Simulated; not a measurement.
**Run report: RbCaI$_{3}$, single-point calculation**

- system: RbCaI$_{3}$ (Pm-3m, 5 atoms in the cell)
- method: DFT, PBE, dispersion d4, plane waves, PAW, no spin polarisation

The structure was built on a prototype by a generator; it need not be a known phase. The geometry comes from this level: r2SCAN. It belongs to a series of runs on one base structure; here: hamiltonian.dispersion = d4. Figures and captions count atoms from 1; the log counts them from 0 in places.

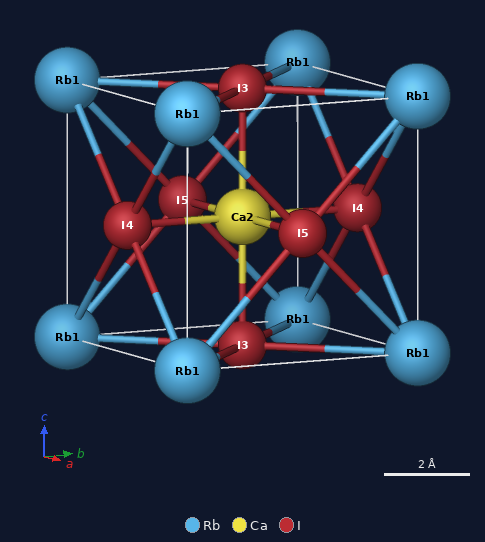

The structure (ball-and-stick view of the cell of the calculation, seen slightly off an axis; atoms are numbered from 1 in the order of the input). An atom can appear more than once, as a periodic image.

Results in brief

- outcome: converged
- space group (tolerance 0.01 Å): Pm-3m (221)
- electrons treated: 70
- free energy: −27631.8845 eV
- Fermi energy: 3.129 eV
- gap on the k-point mesh: 3.46 eV
- pressure: −0.52 GPa
- largest force (length of the vector): under 0.001 eV/Å
- hardware: 4 threads of Arm Neoverse V1, 112 GiB of memory available, shared host
- wall time: 2.1 s (CPU time 7.5 s)
- peak memory: 0.58 GiB

Remarks

Settings chosen away from the usual ones: hamiltonian.dispersion = d4.

Input file
```yaml
crystal:
  lattice:
    - [6.1516490853, 0.0, 0.0]
    - [0.0, 6.1516490853, 0.0]
    - [0.0, 0.0, 6.1516490853]
  atoms:
    - { symbol: Rb, position: [0.0, 0.0, 0.0] }
    - { symbol: Ca, position: [0.5, 0.5, 0.5] }
    - { symbol: I, position: [0.5, 0.5, 0.0] }
    - { symbol: I, position: [0.5, 0.0, 0.5] }
    - { symbol: I, position: [0.0, 0.5, 0.5] }
kpoints:
  mp_grid: { grid: [4, 4, 4] }
hamiltonian:
  xc: pbe
  dispersion: d4
scf:
  occupations: { method: fixed }
  n_extra_bands: 5
output:
  forces: true
  stress: true
  eigenvalues: true
```

Launch command:
```bash
dft run input.yaml --threads 4 --pin off --max-ram 4608MiB --backend cpu --events-out ev --progress --plain --runs-dir out
```

Output
```
scf.n_extra_bands = 5 over 35 filled bands (N_el = 70.0): the run solves 40 bands
Engine: dft, aarch64-unknown-linux-gnu
Pseudopotentials: kind: paw
Pseudopotential: Rb, paw, valence charge 9, recommended cutoff 420 eV (normal), Rb.paw
Pseudopotential: Ca, paw, valence charge 10, recommended cutoff 420 eV (normal), Ca.paw
Pseudopotential: I, paw, valence charge 17, recommended cutoff 420 eV (normal), I.paw
Functional definition: PBE
  parameter kappa = 0.804
  parameter beta = 0.06672455060314922
  exchange = pbe_x(kappa = kappa, mu = beta*pi^2/3)
  correlation = pbe_c(beta = beta)
Crystal: 5 atoms, lattice volume = 232.796 Å³
Basis set: ecut = 420 eV, 4553 PW (Γ), exchange–correlation on 90×90×90 points (8 copies of the dense FFT grid, shifted against one another)
Bands: 40, of which v1, the nominal top of the filled ones, is band 35 counted from 1 (34 counted from 0)
Symmetry: 48 space group operations
Space group: Pm-3m (ITA 221), of the structure as read, at distance tolerance 6.2e-5 Å
k-points: 10 of 64
Non-local potential: Rb, projectors of the file, l = 0: 3, l = 1: 2, l = 2: 2
Non-local potential: Ca, projectors of the file, l = 0: 3, l = 1: 2, l = 2: 2
Non-local potential: I, projectors of the file, l = 0: 2, l = 1: 2, l = 2: 2, l = 3: 2
PAW form: soft (Blöchl's): semilocal exchange-correlation on the pseudo side does not see the compensation charge
PAW one-centre angular grid: Rb, 110 points (default); XC on 64 Gauss nodes
PAW one-centre angular grid: Ca, 110 points (default); XC on 64 Gauss nodes
PAW one-centre angular grid: I, 590 points (default); XC on 64 Gauss nodes
Initial density: superposition of atomic densities (neutral atoms: chi_scale 0, normalization atom), corrected by the library's trained network
Initial wavefunctions: pseudopotential atomic-orbital guess
Functional: x = pbe(κ = 0.804, μ = 0.2195149727645171), c = pbe(β = 0.06672455060314922)
SCF iter   1: F=—  HF=-27631.882372 eV  |F-HF|=—  |Δ(HF+E_count)|=         —  Δρ=3.98e-4  dr2=4.81e-4  ethr=1.77e-3  ⟨swp⟩=7.9  Hψ=1731  notcnv=0  defer=23
preconditioner: auto → Resta (q_TF=auto, 2.233 Å⁻¹)  ε∞=2.9  [insulator: Δε(μ)=3.458 eV  Ē_g=9.791 eV  n_scr=32 (ndim 8)  ℏωp=13.3 eV  f_vac=0.170  ε∞_Penn≈2.9]
SCF iter   2: F=—  HF=-27631.884226 eV  |F-HF|=—  |Δ(HF+E_count)|=   1.85e-3  Δρ=2.75e-4  dr2=3.64e-4  ethr=6.87e-7  ⟨swp⟩=5.1  Hψ=1072  notcnv=0  defer=28
SCF iter   3: F=—  HF=-27631.884454 eV  |F-HF|=—  |Δ(HF+E_count)|=   2.28e-4  Δρ=1.08e-4  dr2=4.66e-5  ethr=5.21e-7  ⟨swp⟩=2.8  Hψ=588  notcnv=0  defer=24
SCF iter   4: F=—  HF=-27631.884496 eV  |F-HF|=—  |Δ(HF+E_count)|=   4.16e-5  Δρ=3.28e-5  dr2=3.13e-6  ethr=6.65e-8  ⟨swp⟩=3.0  Hψ=849  notcnv=0  defer=24
SCF iter   5: F=—  HF=-27631.884497 eV  |F-HF|=—  |Δ(HF+E_count)|=   1.76e-6  Δρ=1.88e-5  dr2=2.01e-6  ethr=4.47e-9  ⟨swp⟩=2.0  Hψ=740  notcnv=0  defer=26
SCF iter   6: F=—  HF=-27631.884497 eV  |F-HF|=—  |Δ(HF+E_count)|=   4.77e-7  Δρ=7.27e-6  dr2=3.00e-7  ethr=2.87e-9  ⟨swp⟩=2.0  Hψ=481  notcnv=0  defer=24
SCF iter   7: F=-27631.884497 eV  HF=-27631.884497 eV  |F-HF|=4.20e-8  |Δ(HF+E_count)|=   7.06e-8  Δρ=3.10e-6  dr2=5.84e-8  ethr=1.43e-10  ⟨swp⟩=19.0  Hψ=2501  notcnv=0
SCF 1 converged in 7 iterations: F = -27631.884497 eV  dr2 = 5.84e-8
  greatest PAW one-centre occupation: 0.999 electrons in one spin orbital (limit 2), on the I atom at site 4 (counted from 0), in its partial waves of l = 2
SCF converged after 7 iterations
Free energy (F): -27631.884497 eV
Harris-Foulkes:  -27631.884497 eV  (|F-HF|=4.20e-8)
Internal energy: -27631.884497 eV  (E = F + TS)
E sigma→0 (E₀):  -27631.884497 eV
Fermi energy:    3.128653 eV
--- Per-component energies (eV) ---
  E_band       = -1488.191955
  E_kinetic    = 1036.285129
  E_local      = -8522.111263  (includes V_loc(G=0)·N_el)
  E_nonlocal   = -34.087848
  E_hartree    = 4040.754053
  E_xc         = -652.235386
  E_vxc        = -694.131304  (∫ρ·V_xc dr)
  E_paw        = -17927.614384  (= ΣΔE_a)
  E_vpaw       = -1355.650284  (= ΣTr[D̂ρ^β])
  E_aug_tail   = -0.000046  (compensation charges beyond the density's cutoff)
  E_ewald      = -5571.677208
  E_disp       = -1.197545  (pairwise vdW)
  E_smearing   = -0.000000  (= −TS)
  E_closure    = -0.000000  (closes the sum)
  Σ components = -27631.884497   (vs F -27631.884497, Δ=0.00e0)
--- Forces (eV/Å), atoms counted from 1 ---
  atom   1  Rb     0.00000000     0.00000000     0.00000000
  atom   2  Ca     0.00000000    -0.00000000     0.00000000
  atom   3  I      0.00000000    -0.00000000     0.00000000
  atom   4  I      0.00000000    -0.00000000     0.00000000
  atom   5  I      0.00000000    -0.00000000     0.00000000
  max |Σ_I F_I| component: 2.25e-28 eV/Å
--- Stress (GPa, compression-positive) ---
       -0.523478       0.000000       0.000000
        0.000000      -0.523478       0.000000
        0.000000       0.000000      -0.523478
  P = ⅓ Tr σ = -0.5235 GPa (-5.235 kbar)
--- Band table (eV; the first three rows and the last of 10) ---
  k-point 0: bands = ["-40.2348", "-40.2339", "-40.2339", "-40.2110", "-40.2110", "-40.2110", "-40.2104", "-40.2104", "-40.2104", "-40.1654", "-40.1654", "-40.1654", "-40.1649", "-40.1649", "-40.1646", "-36.8262", "-23.0914", "-17.8495", "-17.8495", "-17.8495", "-8.1775", "-7.7523", "-7.7523", "-7.1439", "-7.1439", "-7.1439", "1.1112", "1.1112", "1.1112", "2.4993", "2.4993", "2.4993", "2.8165", "2.8165", "2.8165", "6.5886", "6.8554", "6.8554", "6.8554", "7.5606"]
  k-point 1: bands = ["-40.2347", "-40.2340", "-40.2339", "-40.2110", "-40.2110", "-40.2110", "-40.2105", "-40.2105", "-40.2104", "-40.1654", "-40.1654", "-40.1654", "-40.1649", "-40.1648", "-40.1646", "-36.8264", "-23.0914", "-17.8512", "-17.8495", "-17.8495", "-8.1255", "-7.7846", "-7.7506", "-7.1433", "-7.1433", "-7.1299", "1.0803", "1.2005", "1.2005", "2.2977", "2.3440", "2.3440", "2.4152", "2.7257", "2.7257", "6.9097", "7.1758", "7.3402", "7.3402", "7.7728"]
  k-point 2: bands = ["-40.2345", "-40.2340", "-40.2339", "-40.2110", "-40.2107", "-40.2107", "-40.2107", "-40.2107", "-40.2104", "-40.1654", "-40.1654", "-40.1654", "-40.1649", "-40.1648", "-40.1647", "-36.8265", "-23.0913", "-17.8529", "-17.8494", "-17.8494", "-8.0639", "-7.8247", "-7.7489", "-7.1427", "-7.1427", "-7.1175", "1.0875", "1.3252", "1.3252", "1.8418", "2.1240", "2.1240", "2.3363", "2.6824", "2.6824", "6.9689", "7.7537", "7.9211", "7.9211", "7.9970"]
  k-point 9: bands = ["-40.2340", "-40.2340", "-40.2340", "-40.2108", "-40.2108", "-40.2108", "-40.2107", "-40.2107", "-40.2107", "-40.1655", "-40.1654", "-40.1654", "-40.1648", "-40.1648", "-40.1648", "-36.8271", "-23.0912", "-17.8527", "-17.8527", "-17.8527", "-7.8154", "-7.8154", "-7.8154", "-7.1490", "-7.1490", "-7.1490", "0.0021", "1.3165", "1.3165", "1.3165", "1.7689", "1.7689", "3.1287", "3.1287", "3.1287", "7.2740", "8.4151", "8.4151", "8.4151", "8.4357"]
```

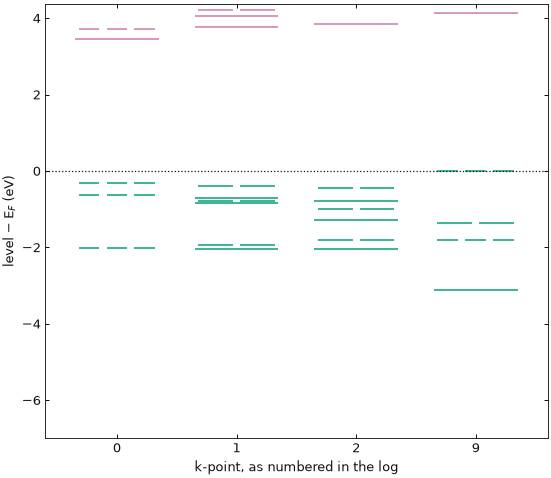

Kohn–Sham levels near the Fermi level (dotted) at the few k-points that the log prints; levels within 0.02 eV of each other stand side by side. Among these points the highest filled and lowest empty levels are 3.46 eV apart, which is the gap on the mesh.
